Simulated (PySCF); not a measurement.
# C₄H₇NSi: core binding energies at several levels of theory, part 2 of 4

PySCF 2.14.0. Atoms count from 0. The steps go on from the part before.

## Step 5: Core-electron binding energies: PBE0, X2C

Job settings and geometry (Å):

```
{"job": {"kind": "xps", "xc": "PBE0"}, "charge": 0, "multiplicity": 1}
C     -2.194226     1.535741     0.689835
C     -1.746033     0.416529     0.593134
C     -1.225736    -0.934932     0.475155
C      0.276575    -1.052594     0.392810
N      1.063464    -0.068347     0.413688
Si     2.808709    -0.165047     0.316640
H     -2.583605     2.532981     0.776165
H     -1.564458    -1.553393     1.327376
H     -1.649325    -1.431825    -0.418068
H      0.618930    -2.110426     0.309378
H      3.381379     0.453198     1.546422
H      3.254659     0.609003    -0.877035
H      3.298908    -1.581754     0.200692
```

Method: delta-SCF UKS PBE0, pcX-2 on the ionised atom, pcseg-1 elsewhere, spin-free X2C.

The program printed:

```text
ground state, core basis on atom 0 (C), 154 functions
  cycle   1  E = -500.95865862  |g| = 4.81e-01
  cycle   2  E = -500.86845760  |g| = 7.90e-01
  cycle   3  E = -501.01229880  |g| = 1.36e-01
  cycle   4  E = -501.01652656  |g| = 4.05e-02
  cycle   5  E = -501.01677206  |g| = 2.77e-02
  cycle   6  E = -501.01695791  |g| = 2.90e-03
  cycle   7  E = -501.01695808  |g| = 4.20e-04
  E(ground) = -501.01649816 Eh
hole in C 1s of atom 0
  cycle   1  E = -489.80199639  |g| = 1.51e+00
  cycle   2  E = -488.17269707  |g| = 2.05e+00
  cycle   3  E = -490.15831354  |g| = 6.18e-01
  cycle   4  E = -490.29639167  |g| = 3.88e-01
  cycle   5  E = -490.35185259  |g| = 1.74e-01
  cycle   6  E = -490.36541682  |g| = 4.51e-02
  cycle   7  E = -490.36654519  |g| = 8.55e-03
  cycle   8  E = -490.36665539  |g| = 6.08e-03
  cycle   9  E = -490.36671398  |g| = 4.90e-03
  cycle  10  E = -490.36675982  |g| = 1.76e-03
  cycle  11  E = -490.36676927  |g| = 7.42e-04
  cycle  12  E = -490.36677011  |g| = 2.19e-04
  E(ion) = -490.36627856 Eh   <S^2> = 0.7957   hole on atom = 1.000   binding energy = 289.807 eV
ground state, core basis on atom 1 (C), 154 functions
  cycle   1  E = -501.01796911  |g| = 6.21e-02
  cycle   2  E = -501.01747039  |g| = 5.05e-02
  cycle   3  E = -501.01759872  |g| = 4.49e-02
  cycle   4  E = -501.01810160  |g| = 2.70e-03
  cycle   5  E = -501.01810451  |g| = 6.48e-04
  cycle   6  E = -501.01810372  |g| = 9.36e-05
  E(ground) = -501.01770114 Eh
hole in C 1s of atom 1
  cycle   1  E = -489.79194469  |g| = 1.52e+00
  cycle   2  E = -488.95897615  |g| = 1.88e+00
  cycle   3  E = -490.37848610  |g| = 4.20e-01
  cycle   4  E = -490.33248333  |g| = 2.85e-01
  cycle   5  E = -490.34142560  |g| = 1.66e-01
  cycle   6  E = -490.34621367  |g| = 9.14e-02
  cycle   7  E = -490.34801941  |g| = 2.68e-02
  cycle   8  E = -490.34834185  |g| = 2.00e-02
  cycle   9  E = -490.34848819  |g| = 5.80e-03
  cycle  10  E = -490.34858018  |g| = 3.99e-03
  cycle  11  E = -490.34863932  |g| = 1.66e-03
  cycle  12  E = -490.34864253  |g| = 6.40e-04
  cycle  13  E = -490.34864276  |g| = 3.19e-04
  E(ion) = -490.34821341 Eh   <S^2> = 0.8088   hole on atom = 1.000   binding energy = 290.332 eV
ground state, core basis on atom 2 (C), 154 functions
  cycle   1  E = -501.01363754  |g| = 5.88e-02
  cycle   2  E = -501.01361372  |g| = 1.85e-02
  cycle   3  E = -501.01357903  |g| = 2.21e-02
  cycle   4  E = -501.01368586  |g| = 6.17e-03
  cycle   5  E = -501.01369542  |g| = 5.70e-04
  cycle   6  E = -501.01369571  |g| = 1.59e-04
  E(ground) = -501.01329309 Eh
hole in C 1s of atom 2
  cycle   1  E = -489.75046280  |g| = 1.52e+00
  cycle   2  E = -489.07696499  |g| = 1.81e+00
  cycle   3  E = -490.13589157  |g| = 5.97e-01
  cycle   4  E = -490.23480791  |g| = 3.89e-01
  cycle   5  E = -490.30672702  |g| = 4.02e-02
  cycle   6  E = -490.30718016  |g| = 2.62e-02
  cycle   7  E = -490.30748802  |g| = 7.26e-03
  cycle   8  E = -490.30751606  |g| = 1.59e-03
  cycle   9  E = -490.30752043  |g| = 6.92e-04
  cycle  10  E = -490.30752109  |g| = 3.29e-04
  E(ion) = -490.30712047 Eh   <S^2> = 0.7627   hole on atom = 1.000   binding energy = 291.330 eV
ground state, core basis on atom 3 (C), 154 functions
  cycle   1  E = -501.01635160  |g| = 6.06e-02
  cycle   2  E = -501.01628629  |g| = 2.70e-02
  cycle   3  E = -501.01627817  |g| = 2.77e-02
  cycle   4  E = -501.01644266  |g| = 6.64e-03
  cycle   5  E = -501.01645271  |g| = 6.36e-04
  cycle   6  E = -501.01645321  |g| = 2.26e-04
  E(ground) = -501.01592736 Eh
hole in C 1s of atom 3
  cycle   1  E = -489.72287299  |g| = 1.52e+00
  cycle   2  E = -487.64201283  |g| = 2.28e+00
  cycle   3  E = -490.01753473  |g| = 6.79e-01
  cycle   4  E = -490.21907184  |g| = 4.14e-01
  cycle   5  E = -490.27729263  |g| = 1.78e-01
  cycle   6  E = -490.29126969  |g| = 5.00e-02
  cycle   7  E = -490.29228240  |g| = 2.36e-02
  cycle   8  E = -490.29258919  |g| = 7.33e-03
  cycle   9  E = -490.29266768  |g| = 3.60e-03
  cycle  10  E = -490.29271927  |g| = 2.31e-03
  cycle  11  E = -490.29274244  |g| = 8.90e-04
  cycle  12  E = -490.29274440  |g| = 2.55e-04
  E(ion) = -490.29225552 Eh   <S^2> = 0.7964   hole on atom = 1.000   binding energy = 291.806 eV
ground state, core basis on atom 4 (N), 154 functions
  cycle   1  E = -501.02731176  |g| = 7.67e-02
  cycle   2  E = -501.02680287  |g| = 5.70e-02
  cycle   3  E = -501.02701646  |g| = 4.79e-02
  cycle   4  E = -501.02750800  |g| = 4.28e-03
  cycle   5  E = -501.02751363  |g| = 1.59e-03
  cycle   6  E = -501.02751293  |g| = 2.21e-04
  E(ground) = -501.02696454 Eh
hole in N 1s of atom 4
  cycle   1  E = -485.47468018  |g| = 1.87e+00
  cycle   2  E = -483.99864070  |g| = 2.29e+00
  cycle   3  E = -485.95067113  |g| = 6.39e-01
  cycle   4  E = -486.12597821  |g| = 3.71e-01
  cycle   5  E = -486.17454576  |g| = 1.99e-01
  cycle   6  E = -486.19206213  |g| = 7.60e-02
  cycle   7  E = -486.19467726  |g| = 8.34e-03
  cycle   8  E = -486.19473363  |g| = 3.57e-03
  cycle   9  E = -486.19474786  |g| = 1.24e-03
  cycle  10  E = -486.19475175  |g| = 5.58e-04
  cycle  11  E = -486.19475223  |g| = 2.81e-04
  E(ion) = -486.19422408 Eh   <S^2> = 0.7694   hole on atom = 1.000   binding energy = 403.619 eV
ground state, core basis on atom 5 (Si), 165 functions
  cycle   1  E = -501.08157240  |g| = 2.10e-01
  cycle   2  E = -501.08138672  |g| = 5.18e-02
  cycle   3  E = -501.08077041  |g| = 7.13e-02
  cycle   4  E = -501.08184572  |g| = 1.20e-02
  cycle   5  E = -501.08187393  |g| = 2.28e-03
  cycle   6  E = -501.08187725  |g| = 7.26e-04
  cycle   7  E = -501.08187652  |g| = 1.26e-04
  E(ground) = -501.08159193 Eh
hole in Si 1s of atom 5
  cycle   1  E = -432.21874505  |g| = 4.38e+00
  cycle   2  E = -431.73232544  |g| = 2.17e+00
  cycle   3  E = -431.59729771  |g| = 1.33e+00
  cycle   4  E = -433.19822541  |g| = 4.47e-01
  cycle   5  E = -433.25067385  |g| = 2.98e-01
  cycle   6  E = -433.29132650  |g| = 6.59e-02
  cycle   7  E = -433.29360864  |g| = 1.36e-02
  cycle   8  E = -433.29374228  |g| = 6.42e-03
  cycle   9  E = -433.29376802  |g| = 3.15e-03
  cycle  10  E = -433.29377302  |g| = 2.31e-03
  cycle  11  E = -433.29377632  |g| = 9.39e-04
  cycle  12  E = -433.29377714  |g| = 2.29e-04
  E(ion) = -433.29351738 Eh   <S^2> = 0.7520   hole on atom = 1.000   binding energy = 1844.607 eV
hole in Si 2p of atom 5
  cycle   1  E = -496.82973836  |g| = 1.22e+00
  cycle   2  E = -496.87382648  |g| = 9.13e-01
  cycle   3  E = -497.13313026  |g| = 1.97e-01
  cycle   4  E = -497.15096995  |g| = 9.16e-02
  cycle   5  E = -497.15413160  |g| = 5.00e-02
  cycle   6  E = -497.15530138  |g| = 1.37e-02
  cycle   7  E = -497.15540175  |g| = 2.21e-03
  cycle   8  E = -497.15540277  |g| = 1.24e-03
  cycle   9  E = -497.15540461  |g| = 4.78e-04
  E(ion) = -497.15516633 Eh   <S^2> = 0.7528   hole on atom = 1.002   binding energy = 106.843 eV
  2p3/2 = 106.618 eV   2p1/2 = 107.234 eV
```

It took 88 s on 1 thread of Arm Neoverse N1, shared host; peak memory 0.62 GiB.

The holes in one table. −ε is the ground-state orbital energy:

```
       hole  stands for               environment  ΔSCF (eV; 2p as the shell's mean)  −ε (eV)   ⟨S²⟩
  C1s on C0          C0    terminal alkyne carbon                             289.81    278.2  0.796
  C1s on C1          C1             alkyne carbon                             290.33    278.5  0.809
  C1s on C2          C2       propargylic sp3 CH2                             291.33    279.5  0.763
  C1s on C3          C3                C=N carbon                             291.81    280.3  0.796
  N1s on N4          N4            imine nitrogen                             403.62    391.3  0.769
Si1s on Si5         Si5  silicon bonded to N, 3 H                            1844.61   1806.8  0.752
Si2p on Si5         Si5  silicon bonded to N, 3 H                             106.82     99.7  0.753
```

With the spin-orbit splitting: Si5 2p3/2 106.62, 2p1/2 107.23 eV. The table gives each 2p level as the mean over the whole 2p shell (two parts 2p3/2, one part 2p1/2), which differs a little from the single hole in the log.

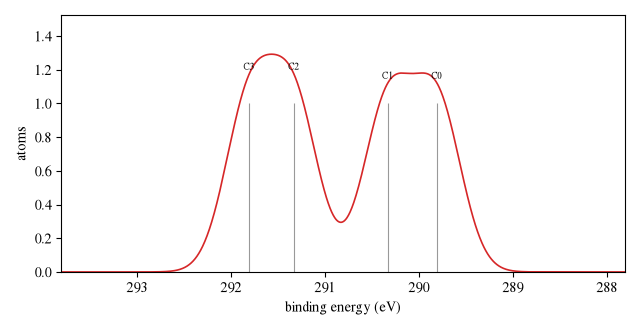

The C1s photoelectron lines, weighted by the number of atoms. Lines are broadened to a width of 0.60 eV (Gaussian).

## Step 6: Core-electron binding energies: PBE, X2C

The job, as its differences from that of step 5:

```diff
@@ -1,2 +1,2 @@
-{"job": {"kind": "xps", "xc": "PBE0"}, "charge": 0, "multiplicity": 1}
+{"job": {"kind": "xps", "xc": "PBE"}, "charge": 0, "multiplicity": 1}
 C     -2.194226     1.535741     0.689835
```

Level: delta-SCF UKS PBE, pcX-2 on the ionised atom, pcseg-1 elsewhere, spin-free X2C.

The program printed:

```text
ground state, core basis on atom 0 (C), 154 functions
  cycle   1  E = -500.89228810  |g| = 5.78e-01
  cycle   2  E = -500.61042959  |g| = 1.20e+00
  cycle   3  E = -500.95322812  |g| = 3.17e-01
  cycle   4  E = -500.97740770  |g| = 6.67e-02
  cycle   5  E = -500.97738192  |g| = 7.06e-02
  cycle   6  E = -500.97860698  |g| = 1.11e-02
  cycle   7  E = -500.97863810  |g| = 3.46e-03
  cycle   8  E = -500.97864190  |g| = 4.59e-04
  E(ground) = -500.97803315 Eh
hole in C 1s of atom 0
  cycle   1  E = -489.77789683  |g| = 1.52e+00
  cycle   2  E = -484.69295062  |g| = 2.71e+00
  cycle   3  E = -488.91684705  |g| = 1.38e+00
  cycle   4  E = -490.26596916  |g| = 3.61e-01
  cycle   5  E = -490.30317928  |g| = 2.72e-01
  cycle   6  E = -490.34070596  |g| = 7.82e-02
  cycle   7  E = -490.34244717  |g| = 5.10e-02
  cycle   8  E = -490.34359035  |g| = 1.03e-02
  cycle   9  E = -490.34361931  |g| = 6.72e-03
  cycle  10  E = -490.34364145  |g| = 1.55e-03
  cycle  11  E = -490.34364263  |g| = 6.08e-04
  cycle  12  E = -490.34364348  |g| = 2.58e-04
  E(ion) = -490.34299559 Eh   <S^2> = 0.7779   hole on atom = 1.000   binding energy = 289.394 eV
ground state, core basis on atom 1 (C), 154 functions
  cycle   1  E = -500.97925180  |g| = 7.76e-02
  cycle   2  E = -500.97728931  |g| = 9.26e-02
  cycle   3  E = -500.97763884  |g| = 8.44e-02
  cycle   4  E = -500.97944146  |g| = 9.70e-03
  cycle   5  E = -500.97946339  |g| = 3.16e-03
  cycle   6  E = -500.97946743  |g| = 2.71e-04
  E(ground) = -500.97894658 Eh
hole in C 1s of atom 1
  cycle   1  E = -489.76798680  |g| = 1.53e+00
  cycle   2  E = -483.73382540  |g| = 2.90e+00
  cycle   3  E = -488.85381032  |g| = 1.32e+00
  cycle   4  E = -490.20222647  |g| = 4.73e-01
  cycle   5  E = -490.24875459  |g| = 3.79e-01
  cycle   6  E = -490.31654418  |g| = 1.32e-01
  cycle   7  E = -490.32419227  |g| = 5.56e-02
  cycle   8  E = -490.32547923  |g| = 1.94e-02
  cycle   9  E = -490.32563888  |g| = 7.60e-03
  cycle  10  E = -490.32566714  |g| = 2.61e-03
  cycle  11  E = -490.32567223  |g| = 9.63e-04
  cycle  12  E = -490.32567356  |g| = 3.99e-04
  E(ion) = -490.32511319 Eh   <S^2> = 0.7826   hole on atom = 1.000   binding energy = 289.906 eV
ground state, core basis on atom 2 (C), 154 functions
  cycle   1  E = -500.97481933  |g| = 7.29e-02
  cycle   2  E = -500.97469578  |g| = 2.79e-02
  cycle   3  E = -500.97436171  |g| = 4.59e-02
  cycle   4  E = -500.97481640  |g| = 1.65e-02
  cycle   5  E = -500.97488315  |g| = 2.01e-03
  cycle   6  E = -500.97488579  |g| = 5.45e-04
  cycle   7  E = -500.97488528  |g| = 1.44e-04
  E(ground) = -500.97437504 Eh
hole in C 1s of atom 2
  cycle   1  E = -489.72494268  |g| = 1.53e+00
  cycle   2  E = -487.32245208  |g| = 2.69e+00
  cycle   3  E = -489.80130604  |g| = 9.54e-01
  cycle   4  E = -489.97978875  |g| = 7.73e-01
  cycle   5  E = -490.27875683  |g| = 1.10e-01
  cycle   6  E = -490.27860473  |g| = 1.11e-01
  cycle   7  E = -490.28446151  |g| = 2.09e-02
  cycle   8  E = -490.28465009  |g| = 6.94e-03
  cycle   9  E = -490.28467382  |g| = 1.53e-03
  cycle  10  E = -490.28467631  |g| = 4.35e-04
  E(ion) = -490.28416568 Eh   <S^2> = 0.7603   hole on atom = 1.000   binding energy = 290.895 eV
ground state, core basis on atom 3 (C), 154 functions
  cycle   1  E = -500.97756267  |g| = 7.50e-02
  cycle   2  E = -500.97714996  |g| = 4.81e-02
  cycle   3  E = -500.97669306  |g| = 6.57e-02
  cycle   4  E = -500.97763021  |g| = 1.60e-02
  cycle   5  E = -500.97768964  |g| = 1.23e-03
  cycle   6  E = -500.97769011  |g| = 7.67e-04
  cycle   7  E = -500.97769031  |g| = 2.82e-04
  E(ground) = -500.97699107 Eh
hole in C 1s of atom 3
  cycle   1  E = -489.70188940  |g| = 1.53e+00
  cycle   2  E = -486.38252349  |g| = 2.78e+00
  cycle   3  E = -489.04710292  |g| = 1.40e+00
  cycle   4  E = -490.11978832  |g| = 5.80e-01
  cycle   5  E = -490.14381550  |g| = 5.18e-01
  cycle   6  E = -490.27150957  |g| = 7.79e-02
  cycle   7  E = -490.27468543  |g| = 2.20e-02
  cycle   8  E = -490.27489945  |g| = 1.29e-02
  cycle   9  E = -490.27497427  |g| = 5.08e-03
  cycle  10  E = -490.27498832  |g| = 9.45e-04
  cycle  11  E = -490.27498818  |g| = 4.84e-04
  E(ion) = -490.27434398 Eh   <S^2> = 0.7755   hole on atom = 1.000   binding energy = 291.234 eV
ground state, core basis on atom 4 (N), 154 functions
  cycle   1  E = -500.98834968  |g| = 9.56e-02
  cycle   2  E = -500.98619374  |g| = 1.05e-01
  cycle   3  E = -500.98680969  |g| = 9.04e-02
  cycle   4  E = -500.98861394  |g| = 1.23e-02
  cycle   5  E = -500.98864958  |g| = 4.46e-03
  cycle   6  E = -500.98865496  |g| = 5.66e-04
  cycle   7  E = -500.98865491  |g| = 1.44e-04
  E(ground) = -500.98790567 Eh
hole in N 1s of atom 4
  cycle   1  E = -485.44763062  |g| = 1.89e+00
  cycle   2  E = -482.97844002  |g| = 2.68e+00
  cycle   3  E = -485.66785777  |g| = 9.01e-01
  cycle   4  E = -485.92084290  |g| = 6.87e-01
  cycle   5  E = -486.08389333  |g| = 3.96e-01
  cycle   6  E = -486.14861615  |g| = 2.01e-01
  cycle   7  E = -486.16796195  |g| = 3.53e-02
  cycle   8  E = -486.16851467  |g| = 9.38e-03
  cycle   9  E = -486.16856919  |g| = 1.52e-03
  cycle  10  E = -486.16857125  |g| = 7.01e-04
  cycle  11  E = -486.16857199  |g| = 2.31e-04
  E(ion) = -486.16786372 Eh   <S^2> = 0.7647   hole on atom = 1.000   binding energy = 403.274 eV
ground state, core basis on atom 5 (Si), 165 functions
  cycle   1  E = -501.04368111  |g| = 2.69e-01
  cycle   2  E = -501.04306069  |g| = 7.53e-02
  cycle   3  E = -501.03960628  |g| = 1.41e-01
  cycle   4  E = -501.04382612  |g| = 3.19e-02
  cycle   5  E = -501.04404225  |g| = 7.93e-03
  cycle   6  E = -501.04405511  |g| = 3.33e-03
  cycle   7  E = -501.04405916  |g| = 5.91e-04
  cycle   8  E = -501.04406034  |g| = 9.53e-05
  E(ground) = -501.04369528 Eh
hole in Si 1s of atom 5
  cycle   1  E = -432.21416208  |g| = 4.42e+00
  cycle   2  E = -426.43408728  |g| = 3.24e+00
  cycle   3  E = -397.47985866  |g| = 5.17e+00
  cycle   4  E = -425.28984510  |g| = 2.39e+00
  cycle   5  E = -432.93286406  |g| = 8.08e-01
  cycle   6  E = -432.96998244  |g| = 8.38e-01
  cycle   7  E = -433.28505780  |g| = 1.50e-01
  cycle   8  E = -433.29440051  |g| = 9.35e-02
  cycle   9  E = -433.29861322  |g| = 2.64e-02
  cycle  10  E = -433.29895651  |g| = 8.23e-03
  cycle  11  E = -433.29894986  |g| = 9.52e-03
  cycle  12  E = -433.29899392  |g| = 2.26e-03
  cycle  13  E = -433.29899851  |g| = 7.91e-04
  cycle  14  E = -433.29899851  |g| = 1.55e-04
  E(ion) = -433.29866431 Eh   <S^2> = 0.7515   hole on atom = 1.000   binding energy = 1843.436 eV
hole in Si 2p of atom 5
  cycle   1  E = -496.80083882  |g| = 1.23e+00
  cycle   2  E = -491.47847874  |g| = 2.43e+00
  cycle   3  E = -489.88668513  |g| = 2.38e+00
  cycle   4  E = -497.05971960  |g| = 3.59e-01
  cycle   5  E = -497.01695103  |g| = 4.78e-01
  cycle   6  E = -497.12305320  |g| = 1.07e-01
  cycle   7  E = -497.12665252  |g| = 7.55e-02
  cycle   8  E = -497.12941336  |g| = 3.41e-02
  cycle   9  E = -497.12962827  |g| = 2.74e-02
  cycle  10  E = -497.13002581  |g| = 3.77e-03
  cycle  11  E = -497.13003368  |g| = 9.54e-04
  cycle  12  E = -497.13003395  |g| = 4.32e-04
  E(ion) = -497.12972917 Eh   <S^2> = 0.7518   hole on atom = 1.002   binding energy = 106.504 eV
  2p3/2 = 106.272 eV   2p1/2 = 106.895 eV
```

Wall time 45 s (1 thread of Arm Neoverse N1, shared host); peak memory 0.54 GiB.

The holes in one table. −ε is the ground-state orbital energy:

```
       hole  stands for               environment  ΔSCF (eV; 2p as the shell's mean)  −ε (eV)   ⟨S²⟩
  C1s on C0          C0    terminal alkyne carbon                             289.39    268.9  0.778
  C1s on C1          C1             alkyne carbon                             289.91    269.2  0.783
  C1s on C2          C2       propargylic sp3 CH2                             290.90    270.2  0.760
  C1s on C3          C3                C=N carbon                             291.23    270.9  0.776
  N1s on N4          N4            imine nitrogen                             403.27    380.5  0.765
Si1s on Si5         Si5  silicon bonded to N, 3 H                            1843.44   1783.6  0.751
Si2p on Si5         Si5  silicon bonded to N, 3 H                             106.48     94.2  0.752
```

With the spin-orbit splitting: Si5 2p3/2 106.27, 2p1/2 106.90 eV. The table gives each 2p level as the mean over the whole 2p shell (two parts 2p3/2, one part 2p1/2), which differs a little from the single hole in the log.

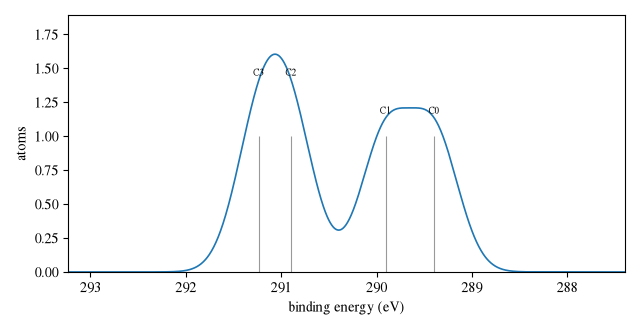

The C1s photoelectron lines, weighted by the number of atoms. Lines are broadened to a width of 0.60 eV (Gaussian).

(Part 2 of 4 ends here.)
